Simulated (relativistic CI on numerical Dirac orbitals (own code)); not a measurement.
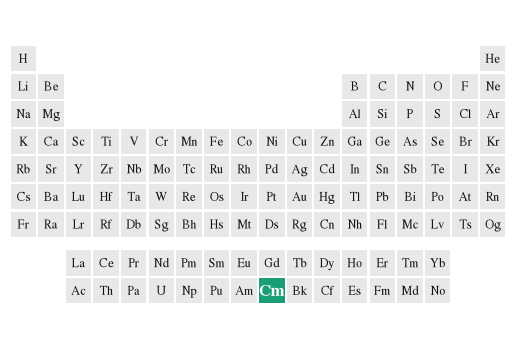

Fig. 1: The place of curium in the periodic table.

## Cm⁺: relativistic CI calculation

Cm⁺. Level asked for: Dirac-Coulomb-Breit CI, KLI orbitals optimised for each configuration, model QED (radiative potential, 1s self-energy scaled to tabulated hydrogen-like ionisation energies), numerical settings as typed (relativistic CI on numerical Dirac orbitals, in-house).

## Input
```
atom Cm  Z=96  charge=1  electrons=95
nucleus A=247  rms_radius_fm=5.8153
hamiltonian dirac-coulomb  breit=on  qed=on  c_scale=1
orbitals kli  potential=per-configuration
slater_scale 1
correlation none
mixing on
grid step=0.0125 r_max=161.8
scf mixing=0.4 start=green max_iterations=66 tolerance=2e-08 node_fill=0.05
configurations
  [Xe] 4f14 5d10 5f7 6s2 7s3
end
```

Hardware: 1 CPU thread, shared host.

The run was one of a batch that the task file lists, launched with:
```bash
python <driver script> task.json out
```

The program writes its results to a structured record and prints no log; tables and figures of this report are taken from that record.

## Outcome

| quantity | value |
| --- | --- |
| outcome | refused by the program |

## What went wrong

The input is odd on purpose: configuration. The program refused the input; the driver noted: configuration [Xe] 4f14 5d10 5f7 6s2 7s3: a shell holds more than 4l+2 electrons.
